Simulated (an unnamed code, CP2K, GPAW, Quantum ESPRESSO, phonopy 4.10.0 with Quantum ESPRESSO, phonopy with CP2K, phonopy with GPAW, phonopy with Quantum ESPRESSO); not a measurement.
# LiCaBr3 (Pm-3m): modes at Γ in several programs

Aim: the zone-centre modes of LiCaBr3 (Pm-3m) from the forces on displaced atoms, in more than one program.

Main program and level: Quantum ESPRESSO 7.5; DFT LDA, scalar-relativistic, plane waves, PseudoDojo norm-conserving pseudopotentials (first level).

The structure was built from a prototype and need not be the compound's stable phase.

### Step 1. The structure

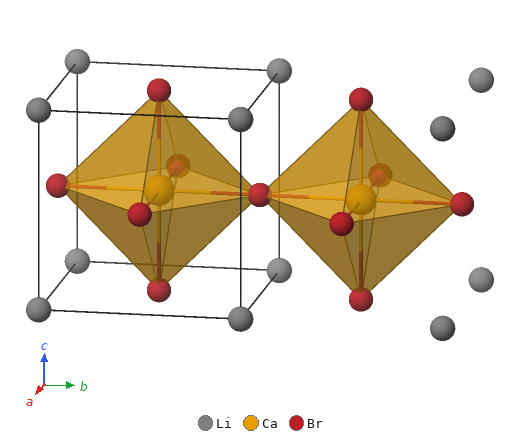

Start, viewed slightly off an axis; lithium grey, calcium orange, bromine red. 1×2×1 cells are drawn. Some periodic images of atoms are drawn too.

### Step 2. A first look

A cheap run with smearing and empty bands tells whether the crystal has a gap, which sets the smearing width and the k meshes later on.

This step: DFT LDA, scalar-relativistic, plane waves, PAW; PAW set soft_1 (unnamed code).

The input, input.yaml:

```yaml
crystal:
  lattice:
    - [5.8016, 0.0, 0.0]
    - [0.0, 5.8016, 0.0]
    - [0.0, 0.0, 5.8016]
  atoms:
    - { symbol: Li, position: [0.0, 0.0, 0.0] }
    - { symbol: Ca, position: [0.5, 0.5, 0.5] }
    - { symbol: Br, position: [0.5, 0.5, 0.0] }
    - { symbol: Br, position: [0.5, 0.0, 0.5] }
    - { symbol: Br, position: [0.0, 0.5, 0.5] }
kpoints:
  mp_grid: { grid: [4, 4, 4] }
hamiltonian:
  xc: lda
  pseudopotentials: { kind: paw, paw: { folder: soft_1 }, xc_functional: pbe }
scf:
  occupations: { method: gaussian, width: 0.1 }
output:
  forces: true
  stress: true
  eigenvalues: true
```

The run is started by

```console
> dft run input.yaml --threads 4 --pin off --max-ram 9216MiB --backend cpu --events-out ev --progress --plain --runs-dir out
```

Numbers of over 12 decimals in the logs are rounded to 6 here.

What it wrote:

```text
Engine: dft, x86_64-unknown-linux-gnu
Pseudopotentials: kind: paw
Pseudopotential: Li, paw, valence charge 3, recommended cutoff 420 eV (normal), soft_1/Li.paw
Pseudopotential: Ca, paw, valence charge 10, recommended cutoff 420 eV (normal), soft_1/Ca.paw
Pseudopotential: Br, paw, valence charge 7, recommended cutoff 420 eV (normal), soft_1/Br.paw
Functional definition: SPW92
  exchange = slater_x
  correlation = pw_c
Crystal: 5 atoms, lattice volume = 195.274 Å³
Basis set: ecut = 420 eV, 3791 PW (Γ)
Bands: 22, of which v1, the nominal top of the filled ones, is band 17 counted from 1 (16 counted from 0)
Symmetry: 48 space group operations
Space group: Pm-3m (ITA 221), of the structure as read, at distance tolerance 5.8e-5 Å
k-points: 10 of 64
Non-local potential: Li, projectors of the file, l = 0: 3, l = 1: 2, l = 2: 1
Non-local potential: Ca, projectors of the file, l = 0: 3, l = 1: 2, l = 2: 2
[...]
Σ components = -10063.210313   (vs F -10063.210313, Δ=0.00e0)
--- Forces (eV/Å), atoms counted from 1 ---
  atom   1  Li     0.00000000     0.00000000     0.00000000
  atom   2  Ca     0.00000000     0.00000000    -0.00000000
  atom   3  Br    -0.00000000    -0.00000000    -0.00000000
  atom   4  Br    -0.00000000    -0.00000000    -0.00000000
  atom   5  Br     0.00000000     0.00000000     0.00000000
  max |Σ_I F_I| component: 3.68e-29 eV/Å
--- Stress (GPa, compression-positive) ---
       -2.985124      -0.000000       0.000000
        0.000000      -2.985124       0.000000
        0.000000       0.000000      -2.985124
  P = ⅓ Tr σ = -2.9851 GPa (-29.851 kbar)
--- Band table (eV; the first three rows and the last of 10) ---
  k-point 0: bands = [... 13 lower, -0.4863, -0.3047, -0.3047, -0.3047, 2.8554, 4.6623, 4.6623, 4.6623]
  k-point 1: bands = [... 13 lower, -0.6294, -0.5468, -0.3525, -0.3525, 3.3706, 4.6966, 5.0551, 5.0551]
  k-point 2: bands = [... 13 lower, -0.8441, -0.6048, -0.3592, -0.3592, 4.3039, 4.5186, 4.7322, 5.4803]
  k-point 9: bands = [... 13 lower, -1.3285, 0.0316, 0.0316, 0.0316, 3.7633, 6.1529, 6.1529, 6.1529]
[key lines of the parts left out:]
SCF converged after 9 iterations
Free energy (F): -10063.210313 eV
Fermi energy:    1.446611 eV
```

The job ended after 2.9 s (4 threads of Intel Xeon at 2.50GHz (Skylake/Cascade Lake), shared host; peak memory 0.44 GiB).

Worked out from the results:

- pressure: -2.985 GPa
- gap on the k-mesh: 2.824 eV
- volume per atom: 39.05 Å³

A gap of 2.8 eV opens on this mesh, so the crystal is taken as an insulator; the start stands at -3.0 GPa.

### Step 3. Relaxing the cell, Quantum ESPRESSO LDA

A level has its own equilibrium cell, which is sought here; levels that aren't relaxed below take the first one's cell. Plane waves with PseudoDojo NC potentials: the basis doesn't move with the atoms and converges with the cutoff.

This step: DFT LDA, scalar-relativistic, plane waves, PseudoDojo norm-conserving pseudopotentials (Quantum ESPRESSO 7.5).

The input, relax.py:

```python
import os
import numpy as np
from ase.io import read, write
from ase.calculators.espresso import Espresso, EspressoProfile
from ase.constraints import FixSymmetry
from ase.optimize import BFGS
from ase.filters import FrechetCellFilter

def calculator(label):
    return Espresso(profile=EspressoProfile(command='mpirun -n 4 pw.x -nk 4', pseudo_dir=os.path.abspath('pseudo')), directory=label,
                    pseudopotentials={'Li': 'Li.upf', 'Ca': 'Ca.upf', 'Br': 'Br.upf'}, kpts=(4, 4, 4),
                    input_data=dict(ecutwfc=77.0, ecutrho=308.0, occupations='smearing', smearing='gaussian', degauss=0.002, conv_thr=1e-10,
                                    mixing_beta=0.7, electron_maxstep=200, tprnfor=True, tstress=True))

atoms = read('POSCAR')
atoms.set_constraint(FixSymmetry(atoms, symprec=1e-3))
atoms.calc = calculator('relax')
opt = BFGS(FrechetCellFilter(atoms), trajectory='relax.traj')
if not opt.run(fmax=0.002, steps=80):
    raise RuntimeError('relaxation not converged')
print('cell', atoms.cell.cellpar().round(4), 'volume per atom', round(atoms.get_volume() / len(atoms), 4))
```

The input, POSCAR:

```
Li Ca Br
 1.0000000000000000
     5.8015999999999996    0.0000000000000000    0.0000000000000000
     0.0000000000000000    5.8015999999999996    0.0000000000000000
     0.0000000000000000    0.0000000000000000    5.8015999999999996
 Li  Ca  Br 
   1   1   3
Direct
  0.0000000000000000  0.0000000000000000  0.0000000000000000
  0.5000000000000000  0.5000000000000000  0.5000000000000000
  0.5000000000000000  0.5000000000000000  0.0000000000000000
  0.5000000000000000  0.0000000000000000  0.5000000000000000
  0.0000000000000000  0.5000000000000000  0.5000000000000000
```

The run is started by

```console
> python relax.py
```

What it wrote:

```text
[clock times left out]
Step          Energy          fmax
BFGS:    0    -2541.806124        0.730650
BFGS:    1    -2541.828673        0.709911
BFGS:    2    -2542.119500        0.234035
BFGS:    3    -2542.145977        0.061554
BFGS:    4    -2542.147759        0.003740
BFGS:    5    -2542.147764        0.000060
cell [ 5.4752  5.4752  5.4752 90.     90.     90.    ] volume per atom 32.8276
```

Hardware: 4 MPI ranks.

Relaxation path:

```tsv
step	energy less that of the first step (eV)	volume (Å³)
1	0.0000	195.27
2	-0.0225	194.05
3	-0.3134	172.11
4	-0.3399	162.25
5	-0.3416	164.25
6	-0.3416	164.14
```

```tsv
conventional cell, symmetrised	before	after	change
a (Å)	5.802	5.475	-5.6 %
b (Å)	5.802	5.475	-5.6 %
c (Å)	5.802	5.475	-5.6 %
volume (Å³/atom)	39.05	32.83	-15.9 %
```

Final coordinates:

```
CELL_PARAMETERS angstrom
5.47524 0.00000 0.00000
0.00000 5.47524 0.00000
0.00000 0.00000 5.47524
ATOMIC_POSITIONS crystal
Li 0.00000 0.00000 0.00000
Ca 0.50000 0.50000 0.50000
Br 0.50000 0.50000 0.00000
Br 0.50000 0.00000 0.50000
Br 0.00000 0.50000 0.50000
```

Numbers from this step:

| Quantity | Value |
| --- | --- |
| volume per atom | 32.83 Å³ |

The cutoff is raised for this step, since the stress converges more slowly than the forces and a low one would shrink the cell.

### Step 4. Forces on displaced atoms, Quantum ESPRESSO LDA (own cell)

At the zone centre all cells move alike, so single atoms of the unit cell are moved, by 0.02 Å along the few directions that symmetry leaves unlike.

The input, forces.py:

```python
import os
import numpy as np
from ase.io import read, write
from ase.calculators.espresso import Espresso, EspressoProfile
from glob import glob

def calculator(label):
    return Espresso(profile=EspressoProfile(command='mpirun -n 4 pw.x -nk 4', pseudo_dir=os.path.abspath('pseudo')), directory=label,
                    pseudopotentials={'Li': 'Li.upf', 'Ca': 'Ca.upf', 'Br': 'Br.upf'}, kpts=(4, 4, 4),
                    input_data=dict(ecutwfc=66.0, ecutrho=264.0, occupations='smearing', smearing='gaussian', degauss=0.002, conv_thr=1e-10,
                                    mixing_beta=0.7, electron_maxstep=200, tprnfor=True, tstress=False))

forces = []
for name in sorted(glob('POSCAR-*')):
    atoms = read(name, format='vasp')
    atoms.calc = calculator(name.replace('POSCAR', 'disp'))
    forces.append(atoms.get_forces())
    print(name, 'energy', round(atoms.get_potential_energy(), 6), 'eV  largest force', round(float(abs(forces[-1]).max()), 5), 'eV/A', flush=True)
np.save('forces.npy', np.array(forces))
```

The input, POSCAR:

```
Li Ca Br
 1.0000000000000000
     5.4752400000000030    0.0000000000000000    0.0000000000000000
     0.0000000000000000    5.4752400000000030    0.0000000000000000
     0.0000000000000000    0.0000000000000000    5.4752400000000030
 Li  Ca  Br 
   1   1   3
Direct
  0.0000000000000000  0.0000000000000000  0.0000000000000000
  0.5000000000000000  0.5000000000000000  0.5000000000000000
  0.5000000000000000  0.5000000000000000  0.0000000000000000
  0.5000000000000000  0.0000000000000000  0.5000000000000000
  0.0000000000000000  0.5000000000000000  0.5000000000000000
```

The input, displace.py:

```python
import phonopy
from phonopy.interface.calculator import read_crystal_structure, write_supercells_with_displacements

cell, info = read_crystal_structure('POSCAR', interface_mode='vasp')
ph = phonopy.Phonopy(cell, supercell_matrix=[1, 1, 1], primitive_matrix='P')
ph.generate_displacements(distance=0.02)
write_supercells_with_displacements('vasp', ph.supercell, ph.supercells_with_displacements)
ph.save('phonopy_disp.yaml')
print(len(ph.supercells_with_displacements), 'displaced supercells of', len(ph.supercell), 'atoms')
```

The run is started by

```console
> python displace.py
> python forces.py
```

What it wrote:

```text
POSCAR-001 energy -2542.144844 eV  largest force 0.01405 eV/A
POSCAR-002 energy -2542.143587 eV  largest force 0.11964 eV/A
POSCAR-003 energy -2542.143951 eV  largest force 0.10744 eV/A
```

The largest force components lie between 0.014 and 0.12 eV/Å.

### Step 5. From forces to phonons, Quantum ESPRESSO LDA (own cell)

Forces over shifts give the constants, symmetry fills in the rest, and the drift of the forces is removed so that the acoustic modes vanish at Γ.

The input, phonons.py:

```python
import numpy as np
import phonopy

ph = phonopy.load('phonopy_disp.yaml', produce_fc=False, is_nac=False)
f = np.load('forces.npy')
ph.forces = f - f.mean(axis=1, keepdims=True)
ph.produce_force_constants()
ph.symmetrize_force_constants()
ph.run_qpoints([[0, 0, 0]])
print('THz', np.round(ph.qpoints.frequencies[0], 3))
ph.set_irreps([0, 0, 0], degeneracy_tolerance=0.05)
ph.show_irreps()
```

The run is started by

```console
> python phonons.py
```

What it wrote:

```text
THz [-5.119 -5.119 -5.119 -0.897 -0.897 -0.897 -0.    -0.     0.     1.985
  1.985  1.985  7.431  7.431  7.431]

-------------------------------
  Irreducible representations
-------------------------------
q-point: [0. 0. 0.]
Point group: m-3m
Point group at q-point: m-3m

Original rotation matrices:

     1         2         3         4         5         6
 --------  --------  --------  --------  --------  --------
  1  0  0  -1  0  0   0 -1  0   0  1  0  -1  0  0   1  0  0
  0  1  0   0 -1  0   1  0  0  -1  0  0   0 -1  0   0  1  0
  0  0  1   0  0 -1   0  0  1   0  0 -1   0  0  1   0  0 -1

     7         8         9        10        11        12
 --------  --------  --------  --------  --------  --------
  0  1  0   0 -1  0   1  0  0  -1  0  0   0 -1  0   0  1  0
 -1  0  0   1  0  0   0 -1  0   0  1  0  -1  0  0   1  0  0
  0  0  1   0  0 -1   0  0 -1   0  0  1   0  0 -1   0  0  1

    13        14        15        16        17        18
 --------  --------  --------  --------  --------  --------
 -1  0  0   1  0  0   0  1  0   0 -1  0   0  0  1   0  0 -1
  0  1  0   0 -1  0   1  0  0  -1  0  0   1  0  0  -1  0  0
  0  0 -1   0  0  1   0  0 -1   0  0  1   0  1  0   0 -1  0

    19        20        21        22        23        24
 --------  --------  --------  --------  --------  --------
  0  0  1   0  0 -1   0  0  1   0  0 -1   0  0  1   0  0 -1
  0 -1  0   0  1  0  -1  0  0   1  0  0   0  1  0   0 -1  0
  1  0  0  -1  0  0   0 -1  0   0  1  0  -1  0  0   1  0  0

    25        26        27        28        29        30
 --------  --------  --------  --------  --------  --------
  0  0 -1   0  0  1   0  0 -1   0  0  1   0  0 -1   0  0  1
  1  0  0  -1  0  0   0 -1  0   0  1  0  -1  0  0   1  0  0
  0 -1  0   0  1  0  -1  0  0   1  0  0   0  1  0   0 -1  0

    31        32        33        34        35        36
 --------  --------  --------  --------  --------  --------
  0  0 -1   0  0  1   0  1  0   0 -1  0   1  0  0  -1  0  0
[...]
37        38        39        40        41        42
 --------  --------  --------  --------  --------  --------
[...]
43        44        45        46        47        48
 --------  --------  --------  --------  --------  --------
[...]
Transformation matrix:

 1.000  0.000  0.000
 0.000  1.000  0.000
 0.000  0.000  1.000

Rotation matrices after transformation matrix:

     E         i        C4        S4       C4^2       sgh
 --------  --------  --------  --------  --------  --------
[...]
C4        S4       C4^2       sgh       C2        sgd
 --------  --------  --------  --------  --------  --------
[...]
C4^2       sgh       C2        sgd       C3        S6
 --------  --------  --------  --------  --------  --------
[...]
C2        sgd       C3        S6        C4        S4
 --------  --------  --------  --------  --------  --------
[...]
C3        S6        C2        sgd       C3        S6
 --------  --------  --------  --------  --------  --------
[...]
C4        S4        C3        S6        C4        S4
 --------  --------  --------  --------  --------  --------
[...]
0  1  0   0 -1  0   0  0  1   0  0 -1   0  0  1   0  0 -1
  1  0  0  -1  0  0   1  0  0  -1  0  0   0 -1  0   0  1  0

    C3        S6        C2        sgd       C3        S6
 --------  --------  --------  --------  --------  --------
  0 -1  0   0  1  0  -1  0  0   1  0  0   0 -1  0   0  1  0
  0  0  1   0  0 -1   0  0  1   0  0 -1   0  0 -1   0  0  1
 -1  0  0   1  0  0   0  1  0   0 -1  0   1  0  0  -1  0  0

    C2        sgd       C3        S6        C4        S4
 --------  --------  --------  --------  --------  --------
 -1  0  0   1  0  0   0  1  0   0 -1  0   1  0  0  -1  0  0
  0  0 -1   0  0  1   0  0 -1   0  0  1   0  0 -1   0  0  1
  0 -1  0   0  1  0  -1  0  0   1  0  0   0  1  0   0 -1  0

Character table:

  1 (  -5.119): T1u
    ( 3,   0.0) ( 3, 180.0) ( 1,   0.0) ( 1, 180.0) ( 1, 180.0) ( 1,   0.0)
    ( 1,   0.0) ( 1, 180.0) ( 1, 180.0) ( 1,   0.0) ( 1, 180.0) ( 1,   0.0)
    ( 1, 180.0) ( 1,   0.0) ( 1, 180.0) ( 1,   0.0) ( 0,   0.0) ( 0,   0.0)
    ( 1, 180.0) ( 1,   0.0) ( 0,   0.0) ( 0,   0.0) ( 1,   0.0) ( 1, 180.0)
    ( 0,   0.0) ( 0,   0.0) ( 1, 180.0) ( 1,   0.0) ( 0,   0.0) ( 0,   0.0)
    ( 1,   0.0) ( 1, 180.0) ( 0,   0.0) ( 0,   0.0) ( 1,   0.0) ( 1, 180.0)
    ( 0,   0.0) ( 0,   0.0) ( 1, 180.0) ( 1,   0.0) ( 0,   0.0) ( 0,   0.0)
    ( 1, 180.0) ( 1,   0.0) ( 0,   0.0) ( 0,   0.0) ( 1,   0.0) ( 1, 180.0)

  4 (  -0.897): T2u
    ( 3,   0.0) ( 3, 180.0) ( 1, 180.0) ( 1,   0.0) ( 1, 180.0) ( 1,   0.0)
    ( 1, 180.0) ( 1,   0.0) ( 1, 180.0) ( 1,   0.0) ( 1,   0.0) ( 1, 180.0)
    ( 1, 180.0) ( 1,   0.0) ( 1,   0.0) ( 1, 180.0) ( 0,   0.0) ( 0,   0.0)
    ( 1,   0.0) ( 1, 180.0) ( 0,   0.0) ( 0,   0.0) ( 1, 180.0) ( 1,   0.0)
    ( 0,   0.0) ( 0,   0.0) ( 1,   0.0) ( 1, 180.0) ( 0,   0.0) ( 0,   0.0)
    ( 1, 180.0) ( 1,   0.0) ( 0,   0.0) ( 0,   0.0) ( 1, 180.0) ( 1,   0.0)
    ( 0,   0.0) ( 0,   0.0) ( 1,   0.0) ( 1, 180.0) ( 0,   0.0) ( 0,   0.0)
    ( 1,   0.0) ( 1, 180.0) ( 0,   0.0) ( 0,   0.0) ( 1, 180.0) ( 1,   0.0)

  7 (   0.000): T1u
[...]
10 (   1.985): T1u
[...]
13 (   7.431): T1u
    ( 3,   0.0) ( 3, 180.0) ( 1,   0.0) ( 1, 180.0) ( 1, 180.0) ( 1,   0.0)
    ( 1,   0.0) ( 1, 180.0) ( 1, 180.0) ( 1,   0.0) ( 1, 180.0) ( 1,   0.0)
    ( 1, 180.0) ( 1,   0.0) ( 1, 180.0) ( 1,   0.0) ( 0,   0.0) ( 0,   0.0)
    ( 1, 180.0) ( 1,   0.0) ( 0,   0.0) ( 0,   0.0) ( 1,   0.0) ( 1, 180.0)
    ( 0,   0.0) ( 0,   0.0) ( 1, 180.0) ( 1,   0.0) ( 0,   0.0) ( 0,   0.0)
    ( 1,   0.0) ( 1, 180.0) ( 0,   0.0) ( 0,   0.0) ( 1,   0.0) ( 1, 180.0)
    ( 0,   0.0) ( 0,   0.0) ( 1, 180.0) ( 1,   0.0) ( 0,   0.0) ( 0,   0.0)
    ( 1, 180.0) ( 1,   0.0) ( 0,   0.0) ( 0,   0.0) ( 1,   0.0) ( 1, 180.0)
```

Numbers from this step:

| Quantity | Value |
| --- | --- |
| highest optical zone-centre mode (no LO-TO term) | 247.9 cm⁻¹ |
| lowest optical zone-centre mode | -170.8 cm⁻¹ |

No LO-TO term; unit eigenvectors of the mass-weighted matrix. Modes at Γ, with each element's share of the kinetic energy (negative means imaginary):

```tsv
mode	frequency (cm⁻¹)	symmetry	Li %	Ca %	Br %
1	-170.8	T1u	95	0	5
2	-170.8	T1u	95	0	5
3	-170.8	T1u	95	0	5
4	-29.9	T2u	0	0	100
5	-29.9	T2u	0	0	100
6	-29.9	T2u	0	0	100
7	0.0	T1u	2	14	84
8	0.0	T1u	2	14	84
9	0.0	T1u	2	14	84
10	66.2	T1u	3	26	71
11	66.2	T1u	3	26	71
12	66.2	T1u	3	26	71
13	247.9	T1u	0	60	40
14	247.9	T1u	0	60	40
15	247.9	T1u	0	60	40
```

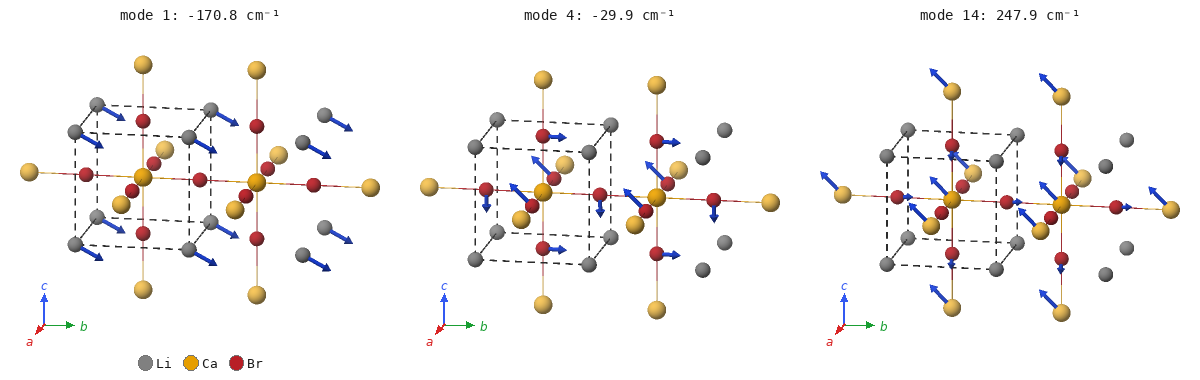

Displacement patterns of modes 1, 4 and 14 at Γ; arrows are exaggerated. 1×2×1 cells are drawn. Some periodic images of atoms are drawn too.

The lowest optical mode at Γ is imaginary, 171i cm⁻¹.

### Step 6. Relaxing the cell, GPAW LDA

A level has its own equilibrium cell, which is sought here; levels that aren't relaxed below take the first one's cell. Plane waves don't move with the atoms and converge with the cutoff; the PAW setups add fixed atomic parts.

This step: DFT LDA, scalar-relativistic, plane waves, GPAW PAW setups (GPAW 26.7.0).

The input, relax.py:

```python
import os
import numpy as np
from ase.io import read, write
from gpaw import GPAW, PW, FermiDirac
from ase.constraints import FixSymmetry
from ase.optimize import BFGS
from ase.filters import FrechetCellFilter

def calculator(label):
    return GPAW(mode=PW(850), xc='LDA', kpts={'size': (4, 4, 4), 'gamma': True}, occupations=FermiDirac(0.01),
                convergence={'forces': 1e-4, 'density': 1e-7}, maxiter=200, txt=label + '.txt')

atoms = read('POSCAR')
atoms.set_constraint(FixSymmetry(atoms, symprec=1e-3))
atoms.calc = calculator('relax')
opt = BFGS(FrechetCellFilter(atoms), trajectory='relax.traj')
if not opt.run(fmax=0.002, steps=80):
    raise RuntimeError('relaxation not converged')
print('cell', atoms.cell.cellpar().round(4), 'volume per atom', round(atoms.get_volume() / len(atoms), 4))
```

POSCAR is that of step 4.

The run is started by

```console
> mpirun -n 4 gpaw python relax.py
```

What it wrote:

```text
[clock times left out]
Step          Energy          fmax
BFGS:    0      -18.446738        0.036013
BFGS:    1      -18.446792        0.034362
BFGS:    2      -18.447371        0.000296
cell [ 5.4875  5.4875  5.4875 90.     90.     90.    ] volume per atom 33.0494
cell [ 5.4875  5.4875  5.4875 90.     90.     90.    ] volume per atom 33.0494
cell [ 5.4875  5.4875  5.4875 90.     90.     90.    ] volume per atom 33.0494
cell [ 5.4875  5.4875  5.4875 90.     90.     90.    ] volume per atom 33.0494
```

Step by step:

```tsv
step	energy less that of the first step (eV)	volume (Å³)
1	0.0000	164.14
2	-0.0001	164.19
3	-0.0006	165.25
```

```tsv
conventional cell, symmetrised	before	after	change
a (Å)	5.475	5.488	+0.2 %
b (Å)	5.475	5.488	+0.2 %
c (Å)	5.475	5.488	+0.2 %
volume (Å³/atom)	32.83	33.05	+0.7 %
```

Final coordinates:

```xyz
5
Lattice="5.4875 0.0000 0.0000 0.0000 5.4875 0.0000 0.0000 0.0000 5.4875" Properties=species:S:1:pos:R:3 pbc="T T T"
Li    0.0000    0.0000    0.0000
Ca    2.7438    2.7438    2.7438
Br    2.7438    2.7438    0.0000
Br    2.7438    0.0000    2.7438
Br    0.0000    2.7438    2.7438
```

Numbers from this step:

```
volume per atom : 33.05 Å³
```

Its volume is 0.7 % above that of the first level. The cutoff is raised for this step, since the stress converges more slowly than the forces and a low one would shrink the cell.

(Part 1 of 2 ends here.)

[Host names and launcher messages were left out of these logs when they were recorded.]

[Logs are printed without paths, hosts, clocks, repeated set-up lines and the standing remarks that a program may print on its own settings, such as how far it seeks lower states.]

[Hosts, paths, dates, database ids (printed as entryN), source tags and the programs' standing remarks are cut or masked in the printed files.]
